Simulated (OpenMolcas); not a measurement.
# Property calculation of GaH$_{2}$O (charge +1) (part 1 of 2)

- system: GaH$_{2}$O, charge +1
- method: HF/ANO-RCC-MB, RHF, DKH4, PCM solvent methanol (OpenMolcas 26.06)

The geometry is that of the parent species in another charge or spin state. The geometry comes from this level: PBE0-D4/def2-TZVP.

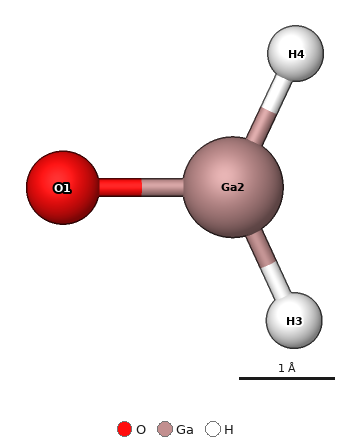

The input geometry (ball-and-stick view, seen on its broad side; atoms are numbered from 1 in the order of the input). Sticks mark near contacts. Bond lengths as drawn: Ga–H 1.56 Å and Ga–O 1.79 Å.

Input file:
```
&GATEWAY
 XBAS
 O.ANO-RCC-MB
 Ga.ANO-RCC-MB
 H.ANO-RCC-MB
 End of Basis
 ZMAT
 O1
 Ga2 1 1.794293
 H3 2 1.555674 1 114.9213
 H4 2 1.555771 3 130.15392 1 -179.99401
 End of ZMAT
 RF-Input
 PCM-Model
 Solvent=methanol
 End of RF-Input

&SEWARD
 High
 Relativistic
 R04O02
 Expert

&SCF
 Charge
 1
 PrOrbitals
 1

&LOPROP
 NoField
```

Run on 1 thread of Arm Neoverse V1, 24 GiB of memory available, shared host.

Run as:
```bash
export MOLCAS_MEM=1860
pymolcas test.inp > test.log
```

What the program printed:
```
--- Start Module: gateway ---

                                              &GATEWAY

                       available to each process: 1.9 GB of memory, 1 thread

++    Symmetry information:
      ---------------------

                    Character Table for C1

                             E
                    a        1  x, y, xy, Rz, z, xz, Ry, yz, Rx, I
--

++    Basis set information:
      ----------------------

      Basis set label: O.ANO-RCC...2S1P.

      Electronic valence basis set:
      ------------------
      Associated Effective Charge   8.000000 au
      Associated Actual Charge      8.000000 au
      Nuclear Model: Point charge

      Shell  nPrim  nBasis  Cartesian Spherical Contaminant
         s      14       2        X
         p       9       1        X

      Basis set label: GA.ANO-RCC...4S3P1D.

      Electronic valence basis set:
      ------------------
      Associated Effective Charge  31.000000 au
      Associated Actual Charge     31.000000 au
      Nuclear Model: Point charge

      Shell  nPrim  nBasis  Cartesian Spherical Contaminant
         s      20       4        X
         p      17       3        X
         d      11       1                 X

      Basis set label: H.ANO-RCC...1S.

      Electronic valence basis set:
      ------------------
      Associated Effective Charge   1.000000 au
      Associated Actual Charge      1.000000 au
      Nuclear Model: Point charge

      Shell  nPrim  nBasis  Cartesian Spherical Contaminant
         s       8       1        X
--

++    Molecular structure info:
      -------------------------

                    ************************************************
                    **** Cartesian Coordinates / bohr, angstrom ****
                    ************************************************

     Center  Label                x              y              z                     x              y              z
        1      O1               0.000000       0.000000       0.000000              0.000000       0.000000       0.000000
        2      GA2              0.000000       0.000000       3.390722              0.000000       0.000000       1.794293
        3      H3               2.666066       0.000000       4.629474              1.410821       0.000000       2.449812
        4      H4              -2.666157       0.000235       4.629713             -1.410869       0.000124       2.449939

                    ***************************************
                    *    InterNuclear Distances / bohr    *
                    ***************************************

               1 O1            2 GA2           3 H3            4 H4
    1 O1       0.000000
    2 GA2      3.390722        0.000000
    3 H3       5.342278        2.939798        0.000000
    4 H4       5.342531        2.939981        5.332222        0.000000

                    *******************************************
                    *    InterNuclear Distances / angstrom    *
                    *******************************************

               1 O1            2 GA2           3 H3            4 H4
    1 O1       0.000000
    2 GA2      1.794293        0.000000
    3 H3       2.827012        1.555674        0.000000
    4 H4       2.827145        1.555771        2.821691        0.000000

                    **************************************
                    *    Valence Bond Angles / degree    *
                    **************************************
                          Atom centers                 Phi
                      3 H3       2 GA2      4 H4       130.15
--

            Nuclear Potential Energy             97.41243068 au

--- Stop Module: gateway /rc=_RC_ALL_IS_WELL_ ---

--- Start Module: seward ---

                                              &SEWARD

                       available to each process: 1.9 GB of memory, 1 thread

 ###############################################################################
 ###    WARNING:  EXPERT option is ON!                                       ###
 ###############################################################################
               SEWARD will generate:
                  Multipole Moment integrals up to order  2
                  Kinetic Energy integrals
                  Nuclear Attraction integrals (point charge)
                  One-Electron Hamiltonian integrals
                  Velocity integrals
                  Relativistic Douglas-Kroll-Hess integrals:
                    - Parametrization         : OPT
                    - DKH order of Hamiltonian: 4
                    - DKH order of Properties : 2
                         - multipole moment operators
                         - electric potential operators
                         - contact operators
                  Reaction Field integrals (PCM)
                  Orbital angular momentum around ( -0.0000   0.0000   2.7956 )
                  Velocity quadrupole around ( -0.0000   0.0000   2.7956 )
                  Atomic mean-field integrals
                  Cholesky decomposed two-electron repulsion integrals
                   - CD Threshold:   1.00E-08

                   Integrals are discarded if absolute value <: 1.00E-40
                   Integral cutoff threshold is set to       <: 1.00E-40

            Nuclear Potential Energy             97.41243068 au

      Basis set specifications :
      Symmetry species         a
      Basis functions           25

--- Stop Module: seward /rc=_RC_ALL_IS_WELL_ ---
--- Module seward spent 3 seconds ---

--- Start Module: scf ---

                                                &SCF

                       available to each process: 1.9 GB of memory, 1 thread

++    Input section:
      --------------

      Header of the integral files:

      Cartesian coordinates in angstrom:
      -----------------------------------------------------
      No.  Label        X            Y            Z
      -----------------------------------------------------
       1   O1         0.00000000   0.00000000   0.00000000
       2   GA2        0.00000000   0.00000000   1.79429300
       3   H3         1.41082119   0.00000000   2.44981199
       4   H4        -1.41086934   0.00012431   2.44993855
      -----------------------------------------------------
      Nuclear repulsion energy =   97.41243068
--

++    Orbital specifications:
      -----------------------

      Symmetry species               1
                                     a
      Frozen orbitals                0
      Aufbau                        20
      Start temperature = 0.500
      End temperature   = 0.010
      Temperature Factor= 0.460
      Deleted orbitals               0
      Total number of orbitals      25
      Number of basis functions     25
--

      Molecular charge                           1.000

      Polarizable Continuum Model (PCM) activated
      Solvent: methanol
      Version: Dielectric
      Average area for surface element on the cavity boundary: 0.4000 angstrom^2
      Minimum radius for added spheres: 0.2000 angstrom
      Calculation type: equilibrium

++    Optimization specifications:
      ----------------------------

      SCF Algorithm: LK-Cholesky
      LK screening threshold:                     4.50E-02
      Local-Exchange (LK) algorithm.
       - the density matrix is decomposed
      The actual AO density is used
      Number of density matrices in core                 5
      Maximum number of NDDO SCF iterations            400
      Maximum number of HF SCF iterations              400
      Threshold for SCF energy change             1.00E-09
      Threshold for density matrix                1.00E-04
      Threshold for Fock matrix                   1.50E-04
      Threshold for linear dependence             1.00E-09
      Threshold at which DIIS is turned on        1.50E-01
      Maximum depth in the DIIS procedure                5
      Maximum depth in the BFGS Hessian update          30
      Threshold at which QNR/C2DIIS is turned on  7.50E-02
      Threshold for Norm(delta) (QNR/C2DIIS)      1.00E-03
      All orbitals punched on: SCFORB
--

      Input vectors read from INPORB
      Orbital file label: *Guess orbitals

++ Convergence information
                                   SCF        iterations: Energy and convergence statistics

Iter     Tot. SCF        One-elec.       Two-elec.     Energy      Max Dij or  Max Fij      DNorm      TNorm      AccCon     Time
         Energy          Energy          Energy        Change      Delta Norm                                                in Sec.

 The total and one-electron energies are shifted by a value of      2000. a.u.

   1   -12.963437859  -630.435425494   681.697396843   0.00E+00    1.30E-01*   1.01E+01*    9.57E+00   1.94E+02   None         0.
   2   -16.624203483  -679.808398516   727.409604242  -3.66E+00*   1.61E-01*   9.23E-02*    8.71E+00   2.00E+02   EDIIS        0.
   3   -17.353572335  -676.897050369   723.768887242  -7.29E-01*   1.41E-01*   6.94E-02*    8.63E+00   2.00E+02   EDIIS        0.
   4   -17.529701187  -676.182019958   722.877727980  -1.76E-01*   1.76E-01*   5.51E-02*    8.64E+00   2.00E+02   EDIIS        0.
   5   -17.693568330  -677.454041391   723.985882270  -1.64E-01*   6.64E-01*   1.27E-01*    8.79E+00   2.00E+02   EDIIS        0.
   6   -17.787675997  -675.689717418   722.127450630  -9.41E-02*   2.63E-01*   1.12E-01*    8.77E+00   2.00E+02   EDIIS        0.
   7   -17.834833490  -676.374643311   722.765219029  -4.72E-02*   2.88E-01*   5.45E-02*    8.79E+00   2.00E+02   EDIIS        0.
   8   -17.852652290  -675.955396546   722.328153464  -1.78E-02*   5.48E-02*   5.08E-02*    8.77E+00   2.00E+02   EDIIS        0.
   9   -17.857736052  -676.001979033   722.369652189  -5.08E-03*   6.40E-02*   1.13E-02*    8.78E+00   2.00E+02   EDIIS        0.

       Fermi aufbau procedure completed!
      nOcc=   20

  10   -17.859276603  -675.976551972   722.342684578  -1.54E-03*   1.44E-02*   1.61E-02*    8.78E+00   2.00E+02   c2DIIS       0.
  11   -17.860064441  -675.965671620   722.331016388  -7.88E-04*   2.32E-03*   1.16E-03*    8.79E+00   2.00E+02   QNRc2DIIS    0.
  12   -17.860075224  -675.962096720   722.327430704  -1.08E-05*   1.97E-03*   4.02E-04*    8.79E+00   2.00E+02   QNRc2DIIS    0.
  13   -17.860077896  -675.962097511   722.327428823  -2.67E-06*   9.51E-04    1.79E-04*    8.79E+00   2.00E+02   QNRc2DIIS    0.
  14   -17.860078252  -675.963115033   722.328445988  -3.56E-07*   6.82E-05    2.10E-05     8.79E+00   2.00E+02   QNRc2DIIS    0.
  15   -17.860078257  -675.963061793   722.328392744  -4.84E-09*   7.20E-06    4.99E-06     8.79E+00   2.00E+02   QNRc2DIIS    0.
  16   -17.860078257  -675.963053623   722.328384573  -1.45E-10    7.72E-06    4.92E-06     8.79E+00   2.00E+02   QNRc2DIIS    0.

       Convergence after  16 Iterations
--

 *****************************************************************************************************************************
 *                                             SCF/KS-DFT Program, Final results                                             *
 *                                                       Final Results                                                       *
 *****************************************************************************************************************************

::    Total SCF energy                              -2017.8600782574
      One-electron energy                           -2675.9630536225
      Two-electron energy                             722.3283845734
      Nuclear repulsion energy                        -64.2254092083
      Kinetic energy (interpolated)                  2131.3496915516
      Virial theorem                                    0.9467522323
      Total spin, S(S+1)                                0.0000000000
      Total spin, S                                     0.0000000000
      Max non-diagonal density matrix element           0.0000137788
      Max non-diagonal Fock matrix element              0.0000008758

      All orbitals with orbital energies smaller than  E(LUMO)+0.5 are printed

++    Molecular orbitals:
      -------------------

      Title: SCF orbitals

      Molecular orbitals for symmetry species 1: a

          Orbital            1         2         3         4         5         6         7         8         9        10
          Energy         -383.9525  -49.5227  -42.9813  -42.9803  -42.9795  -20.9245   -6.8112   -4.7604   -4.7581   -4.7577
          Occ. No.          2.0000    2.0000    2.0000    2.0000    2.0000    2.0000    2.0000    2.0000    2.0000    2.0000

        1 O1     1s        -0.0000   -0.0000   -0.0000    0.0000   -0.0000    1.0000   -0.0003    0.0003   -0.0000    0.0000
        2 O1     2s        -0.0000   -0.0001   -0.0000    0.0000   -0.0000   -0.0000   -0.0014   -0.0013    0.0000   -0.0000
        3 O1     2px        0.0000    0.0000   -0.0000   -0.0000    0.0000   -0.0000   -0.0000    0.0000   -0.0000   -0.0005
        4 O1     2py       -0.0000   -0.0000   -0.0000   -0.0000    0.0000   -0.0000   -0.0000    0.0000    0.0001   -0.0000
        5 O1     2pz        0.0000    0.0000   -0.0000    0.0000   -0.0000    0.0008    0.0013   -0.0012    0.0000   -0.0000
        6 GA2    1s         0.9995   -0.0307    0.0000    0.0000    0.0000    0.0000    0.0045    0.0000   -0.0000    0.0000
        7 GA2    2s         0.0304    0.9974   -0.0000   -0.0009   -0.0000    0.0000    0.0631    0.0005   -0.0000    0.0000
        8 GA2    3s        -0.0066   -0.0641    0.0000    0.0000    0.0000   -0.0002    0.9943    0.0082   -0.0000    0.0000
        9 GA2    4s        -0.0020   -0.0101    0.0000    0.0000    0.0000   -0.0004   -0.0893   -0.0020    0.0000   -0.0000
       10 GA2    2px        0.0000    0.0000    0.0001    0.0000    0.9999   -0.0000    0.0000    0.0000   -0.0000   -0.0117
       11 GA2    3px       -0.0000    0.0000   -0.0000   -0.0000   -0.0117   -0.0000   -0.0000    0.0002   -0.0005   -0.9997
       12 GA2    4px       -0.0000   -0.0000    0.0000    0.0000    0.0001   -0.0000   -0.0000    0.0000   -0.0000   -0.0013
       13 GA2    2py        0.0000    0.0000    0.9999   -0.0000   -0.0001    0.0000   -0.0000    0.0000    0.0117   -0.0000
       14 GA2    3py       -0.0000    0.0000   -0.0117    0.0000    0.0000    0.0000   -0.0000    0.0002    0.9999   -0.0005
       15 GA2    4py        0.0000    0.0000    0.0001   -0.0000   -0.0000    0.0000    0.0000    0.0000    0.0030   -0.0000
       16 GA2    2pz        0.0000    0.0009    0.0000    0.9999   -0.0000    0.0000   -0.0000    0.0117   -0.0000    0.0000
       17 GA2    3pz        0.0000    0.0000   -0.0000   -0.0117    0.0000    0.0001   -0.0082    0.9997   -0.0002    0.0002
       18 GA2    4pz        0.0000    0.0000    0.0000    0.0001   -0.0000    0.0004    0.0004    0.0027   -0.0000    0.0000
       19 GA2    3d2-      -0.0000   -0.0000   -0.0000   -0.0000   -0.0000   -0.0000   -0.0000   -0.0000   -0.0000    0.0000
       20 GA2    3d1-       0.0000    0.0000   -0.0001   -0.0000    0.0000    0.0000    0.0000   -0.0000   -0.0041    0.0000
       21 GA2    3d0       -0.0000   -0.0000    0.0000   -0.0001    0.0000   -0.0001    0.0004   -0.0061    0.0000   -0.0000
       22 GA2    3d1+      -0.0000   -0.0000   -0.0000   -0.0000   -0.0001   -0.0000    0.0000   -0.0000    0.0000    0.0033
       23 GA2    3d2+       0.0000    0.0000    0.0000   -0.0000   -0.0000    0.0000    0.0002    0.0004    0.0000    0.0000
       24 H3     1s        -0.0000   -0.0001   -0.0000   -0.0000   -0.0000   -0.0000   -0.0024    0.0008   -0.0000   -0.0019
       25 H4     1s        -0.0000   -0.0001   -0.0000   -0.0000    0.0000   -0.0000   -0.0024    0.0008    0.0000    0.0019

          Orbital           11        12        13        14        15        16        17        18        19        20
          Energy           -1.5094   -1.4006   -1.3983   -1.3978   -1.3955   -1.3785   -0.8173   -0.7625   -0.6332   -0.5320
          Occ. No.          2.0000    2.0000    2.0000    2.0000    2.0000    2.0000    2.0000    2.0000    2.0000    2.0000
```

Run time: the OpenMolcas run behind this (4 atoms in its input) needed 8.1 s of wall time on one thread of Arm Neoverse V1. The machine was shared, so the time is rough.
